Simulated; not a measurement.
ClH₃Si···NH₃···H₂O

The calculation's input:

```
crystal:
  periodic: [false, false, false]
  atoms:
    - { symbol: Si, position_ang: [0.321239, 0.098207, -2.046851] }
    - { symbol: Cl, position_ang: [1.335195, -1.323158, -0.84581] }
    - { symbol: H, position_ang: [0.931567, 1.438991, -1.901985] }
    - { symbol: H, position_ang: [-1.134743, 0.064717, -1.777247] }
    - { symbol: H, position_ang: [0.561892, -0.38789, -3.435705] }
    - { symbol: H, position_ang: [-0.348423, 0.488329, 1.462057] }
    - { symbol: "N", position_ang: [-0.177038, 1.251425, 0.804394] }
    - { symbol: H, position_ang: [0.255786, -1.722141, 1.517163] }
    - { symbol: O, position_ang: [-0.354837, -1.629989, 2.265333] }
    - { symbol: H, position_ang: [0.705758, 1.673658, 1.09633] }
    - { symbol: H, position_ang: [-0.897216, 1.954621, 0.978875] }
    - { symbol: H, position_ang: [-1.19928, -1.906868, 1.883346] }
basis:
  gaussian: { orbitals: def2-SVP }
hamiltonian:
  xc: b3lyp
  dispersion: d4
relax:
  f_tol: 0.03
  max_steps: 50
output:
  orbitals: {}
```

Launched as:

```sh
dft run input.yaml --threads 2 --pin off --max-ram 3072MiB --backend cpu --events-out ev --progress --plain --runs-dir out
```

The fields are those of the run's last geometry, not of the input's.

Computed with an electronic-structure code, RKS B3LYP-D4/def2-SVP.

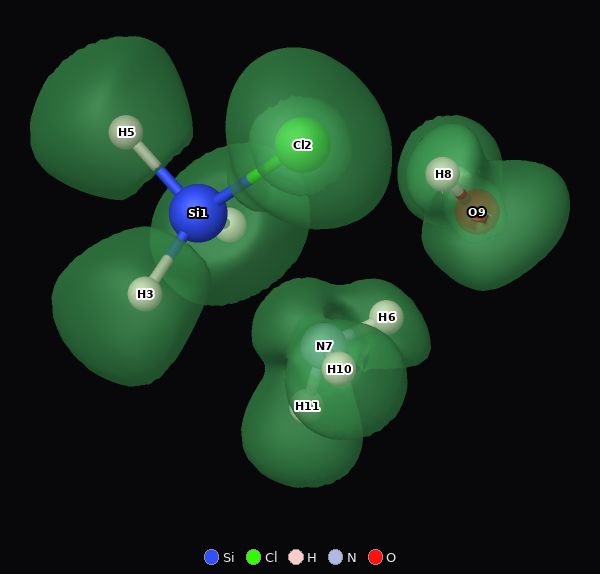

Figure 1. Isosurface of the ELF at 0.75 (green), seen at a tilt. Core shells and regions of very low density are left out.

Identify the bonds, lone pairs and shells in this picture.

The surface consists of three regions around hydrogen nuclei, one region on Cl in which the atom's valence shell and bonds are merged, one joined region spread over several atoms (H, N), in which their bonds and any lone pairs are merged and one joined region spread over several atoms (H, O), in which their bonds and any lone pairs are merged.


Si1···N7 (2.54 Å): the ELF peaks at about 0.95 in the valence shell of N, 0.7 Å from its nucleus, and is about 0.35 at the midpoint. Si–Cl (2.13 Å): the ELF peaks at about 0.90 between the atoms; a polar covalent bond.

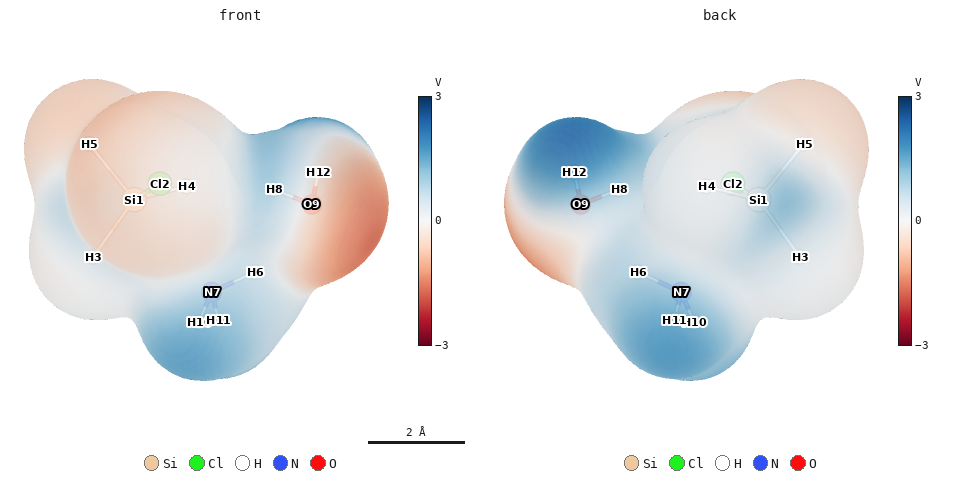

Figure 2. The electrostatic potential painted on the density surface at 0.002 e/bohr³, seen from the front and from behind; the colour scale runs from red (negative) to blue (positive).

Which sites attract a positive test charge, and which a negative one?

A positive charge is drawn to the negative regions and a negative charge to the positive ones. The most negative region (about −1.6 V) lies over O9, the most positive (about +2.2 V) over H12. O9 is a likely acceptor of a hydrogen bond.

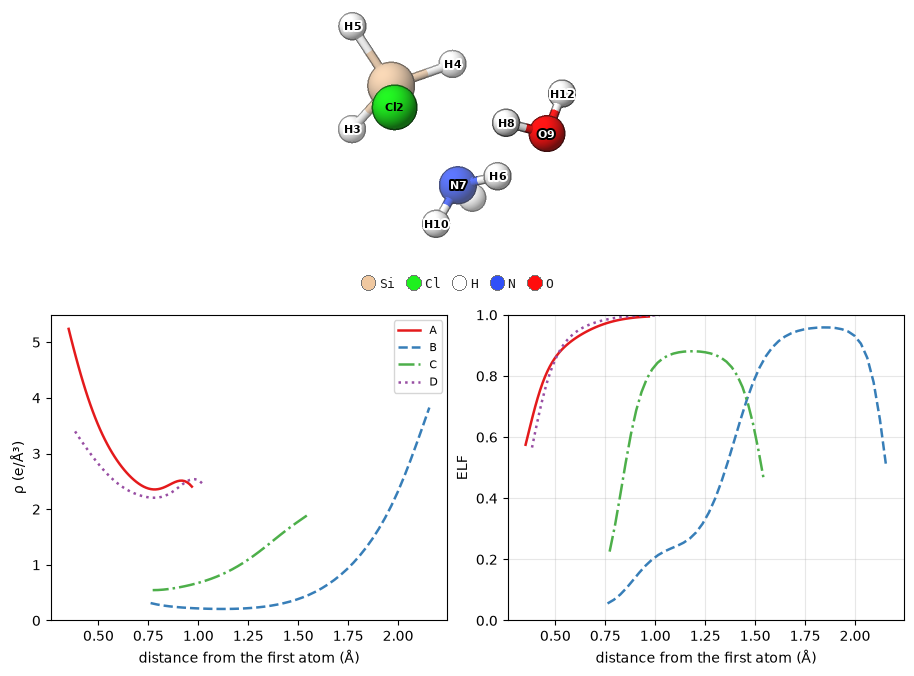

Figure 3. Total electron density and ELF along straight lines between neighbouring atoms. The curves leave out the atomic cores. The structure is drawn too.

Which curve belongs to which contact (N–H, O–H, Si–Cl and Si–N)? The first atom named is at distance zero.

Curve A: O–H (0.97 Å): the density is about 3.6 e/Å³ at the midpoint; the ELF climbs to about 1 towards the hydrogen, as it does in any bond to H: an ordinary covalent bond to hydrogen. Curve B: Si1···N7 (2.54 Å): the density falls to about 0.21 e/Å³ on the way; the ELF peaks at about 0.95 in the valence shell of N, 0.7 Å from its nucleus, and is about 0.35 at the midpoint. Curve C: Si–Cl (2.13 Å): the density is about 0.75 e/Å³ at the midpoint; the ELF peaks at about 0.90 between the atoms: a polar covalent bond. Curve D: N–H (1.02 Å): ρ is about 2.8 e/Å³ halfway; the ELF climbs to about 1 towards the hydrogen (an ordinary covalent bond to hydrogen).

Timing: the B3LYP-D4/def2-SVP relaxation behind this (12 atoms in its input) took 50 s on 2 threads of Intel Xeon Platinum 8488C (Sapphire Rapids), with a peak memory of 0.24 GiB. The host was shared, and the program was a development build.
